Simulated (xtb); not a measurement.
# Run report: C2H7OSSi (charge −1), geometry relaxation (part 1 of 2)

C2H7OSSi, charge −1, computed with GFN2-xTB (xtb 6.7.1 later snapshot).

The geometry comes from this level: GFN2-xTB.

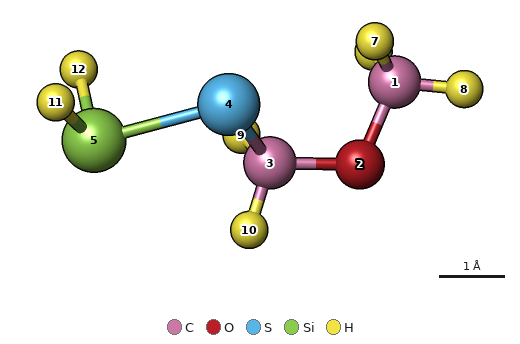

**Figure 1.** The input geometry (ball-and-stick view, seen at a tilt; atoms are numbered from 1 in the order of the input).

Input file (input.xyz):
```
12

C     -1.496490     0.912170     1.194960
O     -0.331680     1.507560     0.693960
C      0.349090     0.669880    -0.206620
S      0.898830    -0.902710     0.471280
Si     1.883130    -1.449750    -1.459290
H     -2.229770     0.744110     0.391530
H     -1.264940    -0.050880     1.663130
H     -1.913360     1.595880     1.935010
H     -0.294620     0.451760    -1.076770
H      1.223720     1.230780    -0.549810
H      2.498380    -2.686000    -0.942560
H      0.677700    -2.022810    -2.114820
```

Hardware: 1 thread of Arm Neoverse N1, 54 GiB of memory available, shared host.

Command:
```bash
xtb --gfn 2 --ohess -c -1 -u 0 -- input.xyz > input.out
```

Log:
```
* xtb version 6.7.1
   ID    Z sym.   atoms
    1    6 C      1, 3
    2    8 O      2
    3   16 S      4
    4   14 Si     5
    5    1 H      6-12

           -------------------------------------------------
          |                Calculation Setup                |
           -------------------------------------------------

          program call               : xtb --gfn 2 --ohess -c -1 -u 0 -- input.xyz
          coordinate file            : input.xyz
          omp threads                :                     1

           -------------------------------------------------
          |                 G F N 2 - x T B                 |
           -------------------------------------------------

      * Hamiltonian:
        H0-scaling (s, p, d)           1.850000    2.230000    2.230000
        zeta-weighting                 0.500000
      * Dispersion:
        s8                             2.700000
        a1                             0.520000
        a2                             5.000000
        s9                             5.000000
      * Repulsion:
        kExp                           1.500000    1.000000
        rExp                           1.000000
      * Coulomb:
        alpha                          2.000000
        third order                    shell-resolved
        anisotropic                    true
        a3                             3.000000
        a5                             4.000000
        cn-shift                       1.200000
        cn-exp                         4.000000
        max-rad                        5.000000

          ...................................................
          :                      SETUP                      :
          :.................................................:
          :  # basis functions                  39          :
          :  # atomic orbitals                  37          :
          :  # shells                           19          :
          :  # electrons                        32          :
          :  max. iterations                   250          :
          :  Hamiltonian                  GFN2-xTB          :
          :  restarted?                      false          :
          :  GBSA solvation                  false          :
          :  PC potential                    false          :
          :  electronic temp.          300.0000000     K    :
          :  accuracy                    1.0000000          :
          :  -> integral cutoff          0.2500000E+02      :
          :  -> integral neglect         0.1000000E-07      :
          :  -> SCF convergence          0.1000000E-05 Eh   :
          :  -> wf. convergence          0.1000000E-03 e    :
          :  Broyden damping             0.4000000          :
          :  net charge                         -1          :
          :  unpaired electrons                  0          :
          ...................................................

 iter      E             dE          RMSdq      gap      omega  full diag
   1    -17.0516695 -0.170517E+02  0.932E+00    2.98       0.0  T
   2    -17.1726925 -0.121023E+00  0.651E+00    2.82       1.0  T
   3    -17.1762743 -0.358183E-02  0.330E+00    2.97       1.0  T
   4    -17.1813779 -0.510359E-02  0.140E+00    2.85       1.0  T
   5    -17.1815919 -0.214047E-03  0.575E-01    2.99       1.0  T
   6    -17.1818033 -0.211358E-03  0.191E-01    3.01       1.0  T
   7    -17.1818203 -0.170228E-04  0.723E-02    3.01       1.0  T
   8    -17.1818234 -0.303117E-05  0.280E-02    3.02       1.0  T
   9    -17.1818236 -0.244342E-06  0.809E-03    3.01       3.6  T
  10    -17.1818237 -0.648927E-07  0.289E-03    3.01      10.0  T
  11    -17.1818237 -0.655838E-08  0.128E-03    3.01      22.5  T
  12    -17.1818237 -0.709107E-09  0.654E-04    3.01      44.1  T
  13    -17.1818237 -0.346375E-09  0.134E-04    3.01     215.4  T

   *** convergence criteria satisfied after 13 iterations ***

         #    Occupation            Energy/Eh            Energy/eV
      -------------------------------------------------------------
         1        2.0000           -0.5679747             -15.4554
       ...           ...                  ...                  ...
        10        2.0000           -0.3354359              -9.1277
        11        2.0000           -0.3076069              -8.3704
        12        2.0000           -0.2569472              -6.9919
        13        2.0000           -0.2206763              -6.0049
        14        2.0000           -0.1918568              -5.2207
        15        2.0000           -0.1677624              -4.5650
        16        2.0000           -0.1154018              -3.1402 (HOMO)
        17                         -0.0046234              -0.1258 (LUMO)
        18                          0.0227927               0.6202
        19                          0.0332762               0.9055
        20                          0.1163159               3.1651
        21                          0.1405504               3.8246
       ...                                ...                  ...
        37                          0.9066997              24.6726
      -------------------------------------------------------------
                  HL-Gap            0.1107784 Eh            3.0144 eV
             Fermi-level           -0.0600126 Eh           -1.6330 eV

 SCC (total)                   0 d,  0 h,  0 min,  0.011 sec
 SCC setup                      ...        0 min,  0.000 sec (  0.993%)
 Dispersion                     ...        0 min,  0.000 sec (  0.518%)
 classical contributions        ...        0 min,  0.000 sec (  0.113%)
 integral evaluation            ...        0 min,  0.001 sec ( 12.413%)
 iterations                     ...        0 min,  0.007 sec ( 59.058%)
 molecular gradient             ...        0 min,  0.003 sec ( 25.826%)
 printout                       ...        0 min,  0.000 sec (  0.946%)

         :::::::::::::::::::::::::::::::::::::::::::::::::::::
         ::                     SUMMARY                     ::
         :::::::::::::::::::::::::::::::::::::::::::::::::::::
         :: total energy             -17.057945286617 Eh    ::
         :: gradient norm              0.000406556606 Eh/a0 ::
         :: HOMO-LUMO gap              3.014435052057 eV    ::
         ::.................................................::
         :: SCC energy               -17.181823093767 Eh    ::
         :: -> isotropic ES            0.136749681898 Eh    ::
         :: -> anisotropic ES         -0.013827284093 Eh    ::
         :: -> anisotropic XC         -0.009870667869 Eh    ::
         :: -> dispersion             -0.009859252197 Eh    ::
         :: repulsion energy           0.123877807151 Eh    ::
         :: add. restraining           0.000000000000 Eh    ::
         :: total charge              -1.000000000000 e     ::
         :::::::::::::::::::::::::::::::::::::::::::::::::::::

      -----------------------------------------------------------
     |                   =====================                   |
     |                        A N C O P T                        |
     |                   =====================                   |
     |               Approximate Normal Coordinate               |
     |                Rational Function Optimizer                |
      -----------------------------------------------------------

          ...................................................
          :                      SETUP                      :
          :.................................................:
          :   optimization level            normal          :
          :   max. optcycles                   200          :
          :   ANC micro-cycles                  20          :
          :   degrees of freedom                30          :
          :.................................................:
          :   RF solver                   davidson          :
          :   write xtbopt.log                true          :
          :   linear?                        false          :
          :   energy convergence         0.5000000E-05 Eh   :
          :   grad. convergence          0.1000000E-02 Eh/α :
          :   maximum RF displ.          1.0000000          :
          :   Hlow (freq-cutoff)         0.1000000E-01      :
          :   Hmax (freq-cutoff)         5.0000000          :
          :   S6 in model hess.         20.0000000          :
          ...................................................

generating ANC from exact Hessian ...
Using Lindh-Hessian (1995)
 Shifting diagonal of input Hessian by    9.9104131990096454E-003
 Lowest  eigenvalues of input Hessian
    0.000000    0.000000    0.000000    0.000000    0.000000    0.000000
    0.010000    0.010309    0.010932    0.012255    0.013445    0.015558
    0.018215    0.028795    0.029639    0.057508    0.080751    0.086021
 Highest eigenvalues
    1.054467    1.082107    1.110090    1.147787    1.321864    1.560772

........................................................................
.............................. CYCLE    1 ..............................
........................................................................

 iter      E             dE          RMSdq      gap      omega  full diag
   1    -17.1818237 -0.171818E+02  0.648E-05    3.01       0.0  T
   2    -17.1818237 -0.447997E-11  0.388E-05    3.01     743.5  T
   3    -17.1818237 -0.202505E-12  0.235E-05    3.01    1228.8  T
     SCC iter.                  ...        0 min,  0.002 sec
     gradient                   ...        0 min,  0.003 sec
 * total energy  :   -17.0579453 Eh     change       -0.4977352E-11 Eh
   gradient norm :     0.0004068 Eh/α   predicted     0.0000000E+00 (-100.00%)
   displ. norm   :     0.0129472 α      lambda       -0.1252384E-05
   maximum displ.:     0.0093617 α      in ANC's #2, #1, #5, ...

   *** GEOMETRY OPTIMIZATION CONVERGED AFTER 1 ITERATIONS ***

------------------------------------------------------------------------
 total energy gain   :        -0.0000000 Eh       -0.0000 kcal/mol
 total RMSD          :         0.0000000 a0        0.0000 Å
 total power (kW/mol):        -0.0000000 (step)   -0.0000 (real)
------------------------------------------------------------------------

 ANCopt (total)                0 d,  0 h,  0 min,  0.008 sec
 optimizer setup                ...        0 min,  0.000 sec (  1.519%)
 model hessian                  ...        0 min,  0.001 sec ( 11.217%)
 ANC generation                 ...        0 min,  0.000 sec (  3.435%)
 coordinate transformation      ...        0 min,  0.000 sec (  0.193%)
 single point calculation       ...        0 min,  0.006 sec ( 78.728%)
 optimization log               ...        0 min,  0.000 sec (  1.487%)
 hessian update                 ...        0 min,  0.000 sec (  0.017%)
 rational function              ...        0 min,  0.000 sec (  2.207%)

================
 final structure:
================
12
 xtb: 6.7.1
C           -1.49649000000000        0.91217000000000        1.19496000000000
O           -0.33168000000000        1.50756000000000        0.69396000000000
C            0.34909000000000        0.66988000000000       -0.20662000000000
S            0.89883000000000       -0.90271000000000        0.47128000000000
Si           1.88313000000000       -1.44975000000000       -1.45929000000000
H           -2.22977000000000        0.74411000000000        0.39153000000000
H           -1.26494000000000       -0.05088000000000        1.66313000000000
H           -1.91336000000000        1.59588000000000        1.93501000000000
H           -0.29462000000000        0.45176000000000       -1.07677000000000
H            1.22372000000000        1.23078000000000       -0.54981000000000
H            2.49838000000000       -2.68600000000000       -0.94256000000000
H            0.67770000000000       -2.02281000000000       -2.11482000000000

 Bond Distances (Angstroems)
 ---------------------------
C1-O2=1.4008         C1-H6=1.1007         C1-H7=1.0956         C1-H8=1.0904         O2-C1=1.4008         O2-C3=1.4058
C3-O2=1.4058         C3-S4=1.7986         C3-H9=1.1041         C3-H10=1.0942        S4-C3=1.7986         S4-Si5=2.2350
Si5-S4=2.2350        Si5-H11=1.4744       Si5-H12=1.4870       H6-C1=1.1007         H7-C1=1.0956         H8-C1=1.0904
H9-C3=1.1041         H10-C3=1.0942        H11-Si5=1.4744       H12-Si5=1.4870
 C  H  Rav=1.0970 sigma=0.0049  Rmin=1.0904  Rmax=1.1041     5
 O  C  Rav=1.4033 sigma=0.0025  Rmin=1.4008  Rmax=1.4058     2
 Si H  Rav=1.4807 sigma=0.0063  Rmin=1.4744  Rmax=1.4870     2
 S  C  Rav=1.7986 sigma=0.0000  Rmin=1.7986  Rmax=1.7986     1
 S  Si Rav=2.2350 sigma=0.0000  Rmin=2.2350  Rmax=2.2350     1

 selected bond angles (degree)
 --------------------
H6-C1-O2=110.97                H7-C1-O2=110.53                H7-C1-H6=108.57                H8-C1-O2=107.11
H8-C1-H6=109.66                H8-C1-H7=110.00                C3-O2-C1=112.24                S4-C3-O2=115.31
H9-C3-O2=109.89                H9-C3-S4=107.61                H10-C3-O2=106.41               H10-C3-S4=108.79
H10-C3-H9=108.67               Si5-S4-C3= 91.32               H11-Si5-S4= 94.95              H12-Si5-S4= 96.78
H12-Si5-H11= 99.77

 selected dihedral angles (degree)
 ---------------------------------
C3-O2-C1-H6=295.45            C3-O2-C1-H7= 55.96            C3-O2-C1-H8=175.79            S4-C3-O2-C1=299.67
H9-C3-O2-C1= 61.47            H10-C3-O2-C1=178.95           Si5-S4-C3-O2=182.83           Si5-S4-C3-H9= 59.80
Si5-S4-C3-H10=302.24          H11-Si5-S4-C3=174.13          H12-Si5-S4-C3=274.60
           -------------------------------------------------
          |                Final Singlepoint                |
           -------------------------------------------------

          ...................................................
          :                      SETUP                      :
          :.................................................:
          :  # basis functions                  39          :
          :  # atomic orbitals                  37          :
          :  # shells                           19          :
          :  # electrons                        32          :
          :  max. iterations                   250          :
          :  Hamiltonian                  GFN2-xTB          :
          :  restarted?                      false          :
          :  GBSA solvation                  false          :
          :  PC potential                    false          :
          :  electronic temp.          300.0000000     K    :
          :  accuracy                    1.0000000          :
          :  -> integral cutoff          0.2500000E+02      :
          :  -> integral neglect         0.1000000E-07      :
          :  -> SCF convergence          0.1000000E-05 Eh   :
          :  -> wf. convergence          0.1000000E-03 e    :
          :  Broyden damping             0.4000000          :
          :  net charge                         -1          :
          :  unpaired electrons                  0          :
          ...................................................

 iter      E             dE          RMSdq      gap      omega  full diag
   1    -17.1818237 -0.171818E+02  0.763E-06    3.01       0.0  T
   2    -17.1818237 -0.319744E-13  0.517E-06    3.01    5580.6  T
   3    -17.1818237  0.710543E-14  0.315E-06    3.01    9174.4  T

   *** convergence criteria satisfied after 3 iterations ***
```

Run time: the xtb run behind this (12 atoms in its input) took 0.55 s (wall time) on one thread of Arm Neoverse N1. The machine was shared, so the time is rough.
